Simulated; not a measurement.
# How the conductance of Os/LiF/Pt changes with thickness

Wanted: T(E), the conductance and its decay constant for Os/LiF/Pt. The lower electrode is Os hcp(0001), the upper one Pt fcc(111); the barrier is LiF rock salt(111) (F and F faces). In the first transport cell, after relaxation, the nearest pair of electrode and barrier is Os–F at 2.07 Å, along the normal, at the lower face and Pt–F at 2.15 Å, along the normal, at the upper one. All share a net of side 2.75 Å, which strains the lower electrode by +0.0 %, the upper one by -2.0 % and the barrier by -4.5 %, against typed lattice constants near PBE's. The first steps treat the bulk electrodes alone.

Main program and level: unnamed code; PBE DFT, plane waves, PAW files, in the first sound run; inputs show where later runs differ.

## 1. Starting point

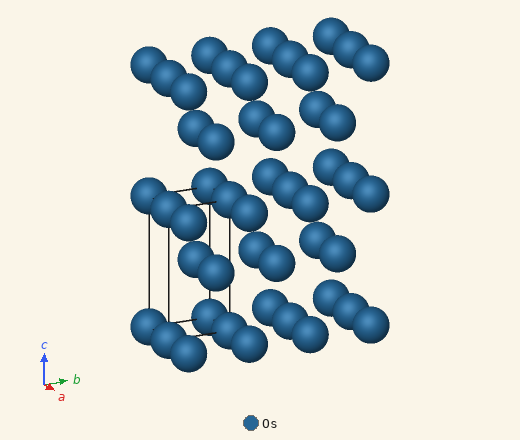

The cell as given, slightly off an axis (osmium blue). 2×3×2 cells are drawn. Some periodic images of atoms are drawn too.

Structure file:

```cif
data_structure
_symmetry_space_group_name_H-M 'P6_3/mmc'
_symmetry_Int_Tables_number 194
_cell_length_a 2.7500
_cell_length_b 2.7500
_cell_length_c 4.3500
_cell_angle_alpha 90.000
_cell_angle_beta 90.000
_cell_angle_gamma 120.000
_cell_volume 28.49
loop_
_atom_site_label
_atom_site_type_symbol
_atom_site_symmetry_multiplicity
_atom_site_Wyckoff_symbol
_atom_site_fract_x
_atom_site_fract_y
_atom_site_fract_z
_atom_site_occupancy
Os1 Os 2 d 0.33333 0.66667 0.75000 1
```

## 2. The strained electrode, 2 atoms, electrode Os hcp(0001)

The electrode is held to the junction's net and relaxed along the normal; its spacing is used for the ideal lead layers.

input.yaml reads:

```yaml
crystal:
  lattice:
    - [2.75, 0.0, 0.0]
    - [-1.375, 2.3815698604, 0.0]
    - [0.0, 0.0, 4.35]
  atoms:
    - { symbol: Os, position: [0.0, 0.0, 0.0] }
    - { symbol: Os, position: [0.3333333333, 0.6666666667, 0.5] }
kpoints:
  mp_grid: { grid: [18, 18, 7] }
scf:
  occupations: { method: fermi_dirac, width: 0.1 }
  max_iter: 150
hamiltonian:
  xc: pbe
relax:
  f_tol: 0.01
  max_steps: 40
  cell: { fix: [a, b, angles] }
```

The run is started by

```
> dft run input.yaml --threads 4 --pin off --max-ram 10240MiB --backend cpu --events-out ev --progress --plain --runs-dir out
```

Numbers of over 12 decimals in the logs are rounded to 6 here.

The program printed:

```text
Engine: dft, aarch64-unknown-linux-gnu
Pseudopotentials: kind: paw
Pseudopotential: Os, paw, valence charge 16, recommended cutoff 420 eV (normal), Os.paw
Functional definition: PBE
  parameter kappa = 0.804
  parameter beta = 0.066725
  exchange = pbe_x(kappa = kappa, mu = beta*pi^2/3)
  correlation = pbe_c(beta = beta)
Crystal: 2 atoms, lattice volume = 28.490 Å³
Basis set: ecut = 420 eV, 573 PW (Γ), exchange–correlation on 40×40×60 points (8 copies of the dense FFT grid, shifted against one another)
Bands: 20, of which v1, the nominal top of the filled ones, is band 16 counted from 1 (15 counted from 0)
Symmetry: 24 space group operations
Space group: P63/mmc (ITA 194), of the structure as read, at distance tolerance 3.1e-5 Å
k-points: 148 of 2268
Non-local potential: Os, projectors of the file, l = 0: 3, l = 1: 2, l = 2: 2, l = 3: 1
PAW form: soft (Blöchl's): semilocal exchange-correlation on the pseudo side does not see the compensation charge
PAW one-centre angular grid: Os, 590 points (default); XC on 64 Gauss nodes
Initial density: superposition of atomic densities (neutral atoms: chi_scale 0, normalization atom), corrected by the library's trained network
Initial wavefunctions: pseudopotential atomic-orbital guess
Functional: x = pbe(κ = 0.804, μ = 0.219515), c = pbe(β = 0.066725)
SCF iter   1: F=—  HF=-22769.108545 eV  |F-HF|=—  |Δ(HF+E_count)|=         —  Δρ=9.17e-3  dr2=8.54e-3  ethr=1.77e-3  ⟨swp⟩=4.6  Hψ=11513  notcnv=0
preconditioner: auto → none  [metal: Δε(μ)=0.039 eV  Ē_g=6.710 eV  σ=0.100 eV  W_gap=0.10  n_scr=8 (ndim 8)  ℏωp=27.8 eV  f_vac=0.000  D(μ)=1.34/eV (n_scr^D=10)  sad-step TF]
SCF iter   2: F=—  HF=-22769.111787 eV  |F-HF|=—  |Δ(HF+E_count)|=   3.24e-3  Δρ=5.38e-3  dr2=2.90e-3  ethr=2.67e-5  ⟨swp⟩=1.9  Hψ=5030  notcnv=0
SCF iter   3: F=—  HF=-22769.113310 eV  |F-HF|=—  |Δ(HF+E_count)|=   1.52e-3  Δρ=2.40e-4  dr2=8.39e-6  ethr=9.07e-6  ⟨swp⟩=2.0  Hψ=4162  notcnv=0
SCF iter   4: F=—  HF=-22769.113288 eV  |F-HF|=—  |Δ(HF+E_count)|=   2.23e-5  Δρ=4.52e-5  dr2=2.98e-7  ethr=2.62e-8  ⟨swp⟩=2.1  Hψ=4267  notcnv=0
iter 5 did not close the SCF: its close was put off for the readings that it lacked (scf_convergence_deferred on its scf_iter line)
SCF iter   5: F=-22769.113288 eV  HF=-22769.113288 eV  |F-HF|=1.06e-9  |Δ(HF+E_count)|=   1.42e-8  Δρ=5.74e-6  dr2=4.63e-9  ethr=9.31e-10  ⟨swp⟩=2.1  Hψ=4318  notcnv=0
SCF iter   6: F=-22769.113288 eV  HF=-22769.113288 eV  |F-HF|=1.24e-10  |Δ(HF+E_count)|=  1.46e-10  Δρ=1.33e-6  dr2=2.54e-10  ethr=1.45e-11  ⟨swp⟩=1.1  Hψ=9469  notcnv=0
SCF 1 converged in 6 iterations: F = -22769.113288 eV  dr2 = 2.54e-10
  greatest PAW one-centre occupation: 1.000 electrons in one spin orbital (limit 2), on the Os atom at site 1 (counted from 0), in its partial waves of l = 0
relax step   1: F+E_penalty+E_count = -22769.11328757 eV  Δ(F+E_penalty+E_count) = +0.000e0 eV  max|allowed force component| = 6.939e-17 eV/Å  Δτ_max = 0.0000 Å  P = +1.026 GPa  Ω = 28.490 Å³  fix = [a, b, alpha, beta, gamma]  reactions: a +1.319, b +1.319 GPa  (6 SCF iters, dr2 threshold 1.00e-7 eV, accepted)
Crystal: 2 atoms, lattice volume = 28.531 Å³
Initial density: handed on by an earlier stage of this run
Initial wavefunctions: those handed on with the density
iter 1 solved again at ethr=6.06e-9 eV; its pass at ethr=3.10e-3 eV (dr2=1.94e-6 eV) is discarded
SCF iter   1: F=—  HF=-22769.113249 eV  |F-HF|=—  |Δ(HF+E_count)|=         —  Δρ=1.42e-4  dr2=4.22e-6  ethr=6.06e-9  ⟨swp⟩=3.0  Hψ=16198  notcnv=0
preconditioner: auto → none  [metal: Δε(μ)=0.035 eV  Ē_g=6.683 eV  σ=0.100 eV  W_gap=0.09  n_scr=8 (ndim 8)  ℏωp=27.8 eV  f_vac=0.000  D(μ)=1.34/eV (n_scr^D=10)]
SCF iter   2: F=—  HF=-22769.113225 eV  |F-HF|=—  |Δ(HF+E_count)|=   2.39e-5  Δρ=5.79e-5  dr2=4.49e-7  ethr=6.06e-9  ⟨swp⟩=2.2  Hψ=4309  notcnv=0
iter 3 did not close the SCF: its close was put off for the readings that it lacked (scf_convergence_deferred on its scf_iter line)
SCF iter   3: F=-22769.113225 eV  HF=-22769.113225 eV  |F-HF|=5.97e-9  |Δ(HF+E_count)|=   2.25e-8  Δρ=1.21e-5  dr2=1.28e-8  ethr=1.40e-9  ⟨swp⟩=2.1  Hψ=3810  notcnv=0
iter 4 did not close the SCF: its close was put off for the readings that it lacked (scf_convergence_deferred on its scf_iter line)
SCF iter   4: F=-22769.113225 eV  HF=-22769.113225 eV  |F-HF|=7.28e-12  |Δ(HF+E_count)|=   6.62e-9  Δρ=9.89e-7  dr2=7.78e-11  ethr=4.01e-11  ⟨swp⟩=2.1  Hψ=4596  notcnv=0
iter 5 did not close the SCF: its close was put off for the readings that it lacked (scf_convergence_deferred on its scf_iter line)
SCF iter   5: F=-22769.113225 eV  HF=-22769.113225 eV  |F-HF|=1.09e-11  |Δ(HF+E_count)|=  1.82e-11  Δρ=1.77e-7  dr2=6.29e-12  ethr=1.00e-12  ⟨swp⟩=1.5  Hψ=3573  notcnv=0
SCF iter   6: F=-22769.113225 eV  HF=-22769.113225 eV  |F-HF|=3.64e-12  |Δ(HF+E_count)|=  7.28e-12  Δρ=2.60e-8  dr2=7.75e-14  ethr=1.00e-12  ⟨swp⟩=1.0  Hψ=6512  notcnv=0
SCF 2 converged in 6 iterations: F = -22769.113225 eV  dr2 = 7.75e-14
relax step   2: F+E_penalty+E_count = -22769.11322481 eV  Δ(F+E_penalty+E_count) = +6.276e-5 eV  max|allowed force component| = 5.089e-17 eV/Å  Δτ_max = 0.0000 Å  P = +0.418 GPa  Ω = 28.531 Å³  energy of the carried Pulay correction = -2.394e-5 eV  fix = [a, b, alpha, beta, gamma]  (6 SCF iters, dr2 threshold 2.00e-7 eV, rejected (line search))
Crystal: 2 atoms, lattice volume = 28.505 Å³
iter 1 solved again at ethr=2.39e-9 eV; its pass at ethr=3.10e-3 eV (dr2=7.65e-7 eV) is discarded
SCF iter   1: F=—  HF=-22769.113323 eV  |F-HF|=—  |Δ(HF+E_count)|=         —  Δρ=8.93e-5  dr2=1.66e-6  ethr=2.39e-9  ⟨swp⟩=3.0  Hψ=16197  notcnv=0
preconditioner: auto → none  [metal: Δε(μ)=0.038 eV  Ē_g=6.692 eV  σ=0.100 eV  W_gap=0.09  n_scr=8 (ndim 8)  ℏωp=27.8 eV  f_vac=0.000  D(μ)=1.34/eV (n_scr^D=10)]
SCF iter   2: F=—  HF=-22769.113300 eV  |F-HF|=—  |Δ(HF+E_count)|=   2.34e-5  Δρ=3.62e-5  dr2=1.77e-7  ethr=2.39e-9  ⟨swp⟩=2.3  Hψ=4465  notcnv=0
SCF iter   3: F=—  HF=-22769.113300 eV  |F-HF|=—  |Δ(HF+E_count)|=   7.65e-9  Δρ=7.49e-6  dr2=4.92e-9  ethr=5.54e-10  ⟨swp⟩=2.1  Hψ=3868  notcnv=0
SCF iter   4: F=—  HF=-22769.113300 eV  |F-HF|=—  |Δ(HF+E_count)|=   2.50e-9  Δρ=6.06e-7  dr2=2.73e-11  ethr=1.54e-11  ⟨swp⟩=2.1  Hψ=4609  notcnv=0
iter 5 did not close the SCF: its close was put off for the readings that it lacked (scf_convergence_deferred on its scf_iter line)
SCF iter   5: F=-22769.113300 eV  HF=-22769.113300 eV  |F-HF|=3.64e-12  |Δ(HF+E_count)|=  1.82e-11  Δρ=9.72e-8  dr2=1.92e-12  ethr=1.00e-12  ⟨swp⟩=1.0  Hψ=2960  notcnv=0
iter 6 did not close the SCF: its close was put off for the readings that it lacked (scf_convergence_deferred on its scf_iter line)
SCF iter   6: F=-22769.113300 eV  HF=-22769.113300 eV  |F-HF|=3.64e-12  |Δ(HF+E_count)|=  7.28e-12  Δρ=1.72e-8  dr2=4.12e-14  ethr=1.00e-12  ⟨swp⟩=1.0  Hψ=2960  notcnv=0
iter 7 did not close the SCF: its close was put off for the readings that it lacked (scf_convergence_deferred on its scf_iter line)
SCF iter   7: F=-22769.113300 eV  HF=-22769.113300 eV  |F-HF|=7.28e-12  |Δ(HF+E_count)|=  1.09e-11  Δρ=3.50e-9  dr2=3.04e-15  ethr=1.00e-12  ⟨swp⟩=1.0  Hψ=2960  notcnv=0
iter 8 did not close the SCF: its close was put off for the readings that it lacked (scf_convergence_deferred on its scf_iter line)
SCF iter   8: F=-22769.113300 eV  HF=-22769.113300 eV  |F-HF|=1.46e-11  |Δ(HF+E_count)|=  1.09e-11  Δρ=7.36e-10  dr2=1.45e-16  ethr=1.00e-12  ⟨swp⟩=1.0  Hψ=2960  notcnv=0
SCF iter   9: F=-22769.113300 eV  HF=-22769.113300 eV  |F-HF|=0.00e0  |Δ(HF+E_count)|=  1.09e-11  Δρ=1.84e-10  dr2=8.62e-18  ethr=1.00e-12  ⟨swp⟩=2.0  Hψ=7299  notcnv=0
SCF 3 converged in 9 iterations: F = -22769.113300 eV  dr2 = 8.62e-18
relax step   3: F+E_penalty+E_count = -22769.11329991 eV  Δ(F+E_penalty+E_count) = -1.234e-5 eV  max|allowed force component| = 1.018e-16 eV/Å  Δτ_max = 0.0000 Å  P = +0.798 GPa  Ω = 28.505 Å³  energy of the carried Pulay correction = -8.957e-6 eV  fix = [a, b, alpha, beta, gamma]  reactions: a +1.198, b +1.198 GPa  (9 SCF iters, accepted)
Initial wavefunctions: pseudopotential atomic-orbital guess (no wavefunctions were taken with the density)
iter 1 solved again at ethr=7.65e-9 eV; its pass at ethr=3.10e-3 eV (dr2=2.45e-6 eV) is discarded
SCF iter   1: F=—  HF=-22769.113332 eV  |F-HF|=—  |Δ(HF+E_count)|=         —  Δρ=2.39e-6  dr2=2.64e-10  ethr=7.65e-9  ⟨swp⟩=3.2  Hψ=20646  notcnv=0
preconditioner: auto → none  [metal: Δε(μ)=0.038 eV  Ē_g=6.691 eV  σ=0.100 eV  W_gap=0.09  n_scr=8 (ndim 8)  ℏωp=27.8 eV  f_vac=0.000  D(μ)=1.34/eV (n_scr^D=10)]
SCF iter   2: F=—  HF=-22769.113309 eV  |F-HF|=—  |Δ(HF+E_count)|=   2.30e-5  Δρ=9.04e-7  dr2=3.41e-11  ethr=1.00e-12  ⟨swp⟩=3.0  Hψ=6221  notcnv=0
iter 3 did not close the SCF: its close was put off for the readings that it lacked (scf_convergence_deferred on its scf_iter line)
SCF iter   3: F=-22769.113309 eV  HF=-22769.113309 eV  |F-HF|=7.28e-12  |Δ(HF+E_count)|=  1.09e-11  Δρ=2.28e-7  dr2=2.22e-12  ethr=1.00e-12  ⟨swp⟩=1.0  Hψ=2960  notcnv=0
iter 4 did not close the SCF: its close was put off for the readings that it lacked (scf_convergence_deferred on its scf_iter line)
SCF iter   4: F=-22769.113309 eV  HF=-22769.113309 eV  |F-HF|=1.82e-11  |Δ(HF+E_count)|=  7.28e-12  Δρ=4.60e-8  dr2=1.10e-13  ethr=1.00e-12  ⟨swp⟩=1.0  Hψ=2960  notcnv=0
iter 5 did not close the SCF: its close was put off for the readings that it lacked (scf_convergence_deferred on its scf_iter line)
SCF iter   5: F=-22769.113309 eV  HF=-22769.113309 eV  |F-HF|=7.28e-12  |Δ(HF+E_count)|=  3.64e-12  Δρ=7.96e-9  dr2=8.77e-15  ethr=1.00e-12  ⟨swp⟩=1.0  Hψ=2960  notcnv=0
iter 6 did not close the SCF: its close was put off for the readings that it lacked (scf_convergence_deferred on its scf_iter line)
SCF iter   6: F=-22769.113309 eV  HF=-22769.113309 eV  |F-HF|=7.28e-12  |Δ(HF+E_count)|=  7.28e-12  Δρ=1.71e-9  dr2=3.12e-16  ethr=1.00e-12  ⟨swp⟩=1.0  Hψ=2960  notcnv=0
SCF iter   7: F=-22769.113309 eV  HF=-22769.113309 eV  |F-HF|=3.64e-12  |Δ(HF+E_count)|=    0.00e0  Δρ=4.66e-10  dr2=1.29e-17  ethr=1.00e-12  ⟨swp⟩=1.9  Hψ=6987  notcnv=0
SCF 4 converged in 7 iterations: F = -22769.113309 eV  dr2 = 1.29e-17
relax step   4: F+E_penalty+E_count = -22769.11330877 eV  Δ(F+E_penalty+E_count) = -8.855e-6 eV  max|allowed force component| = 1.018e-16 eV/Å  Δτ_max = 0.0000 Å  P = +0.798 GPa  Ω = 28.505 Å³  fix = [a, b, alpha, beta, gamma]  reactions: a +1.197, b +1.197 GPa  stress off target by 2.20e-3 GPa on what of the cell is left free  SCF on the basis re-selected at this cell (its energy is not comparable with the rows above)  (7 SCF iters)
basis re-selected at this cell: Δ(F+E_penalty+E_count) = -8.855e-6 eV, ΔP = -0.001 GPa vs the last step (what re-selecting the basis moved, of the pressure what is left beyond the Pulay correction that the steps carried, after the strain that the cell walked since its last selection, with what the two solves' SCF thresholds leave and, on support functions, any second-order correction that the steps lacked; it is no m [...]
SCF converged after 7 iterations
Free energy (F): -22769.113309 eV
Harris-Foulkes:  -22769.113309 eV  (|F-HF|=3.64e-12)
Internal energy: -22769.069987 eV  (E = F + TS)
E sigma→0 (E₀):  -22769.091648 eV
Entropy (-TS):   -0.043322 eV (-21.661 meV/atom)
Fermi energy:    25.468979 eV
--- Per-component energies (eV) ---
  E_band       = -146.216692
  E_kinetic    = 1123.200815
  E_local      = -1603.113594  (includes V_loc(G=0)·N_el)
  E_nonlocal   = -4.074113
  E_hartree    = 662.327791
  E_xc         = -533.426208
  E_vxc        = -568.146090  (∫ρ·V_xc dr)
  E_paw        = -18023.426234  (= ΣΔE_a)
  E_vpaw       = -418.739104  (= ΣTr[D̂ρ^β])
  E_aug_tail   = -0.000188  (compensation charges beyond the density's cutoff)
  E_ewald      = -4390.558256
  E_smearing   = -0.043322  (= −TS)
  E_closure    = 0.000000  (closes the sum)
  Σ components = -22769.113309   (vs F -22769.113309, Δ=0.00e0)
--- Forces (eV/Å), atoms counted from 1 ---
  atom   1  Os    -0.00000000     0.00000000     0.00000000
  atom   2  Os     0.00000000    -0.00000000     0.00000000
  max |Σ_I F_I| component: 1.85e-17 eV/Å
--- Stress (GPa, compression-positive) ---
        1.197367      -0.000000       0.000000
        0.000000       1.197367       0.000000
        0.000000       0.000000      -0.002196
  P = ⅓ Tr σ = 0.7975 GPa (7.975 kbar)
--- Relaxed structure (3 steps of the walk, 2 accepted, 1 SCFs on fresh bases) ---
  F+E_penalty+E_count = -22769.11330877 eV   max|allowed force component| = 1.018e-16 eV/Å   (the final SCF, on the basis selected at the relaxed cell)
  cell:  # Å, volume = 28.5051 Å³
    - [2.750000, 0, 0.0]
    - [-1.375000, 2.381570, 0.0]
    - [0.0, 0.0, 4.352375]
  atoms:
    - { symbol: Os, position: [9.251858539620026e-18, -5.0885221963063406e-17, 0.0] }
    - { symbol: Os, position: [0.333333, 0.666667, 0.5] }
```

The job ended after 3.9 s (4 threads of Arm Neoverse V1, shared host; peak memory 0.37 GiB; 15 s of CPU time).

Little changed from the start: no atom moved by 0.005 Å and no cell edge by 0.1 %.

This step gave:

```
free energy  : -22769.1133 eV
Fermi energy : 25.47 eV
pressure     : 0.7975 GPa
```

(Part 1 of 7 ends here.)

[Logs are printed without paths, hosts, clocks, repeated set-up lines and the standing remarks that a program may print on its own settings, such as how far it seeks lower states.]

[Hosts, paths, dates, database ids (printed as entryN), source tags and the programs' standing remarks are cut or masked in the printed files.]
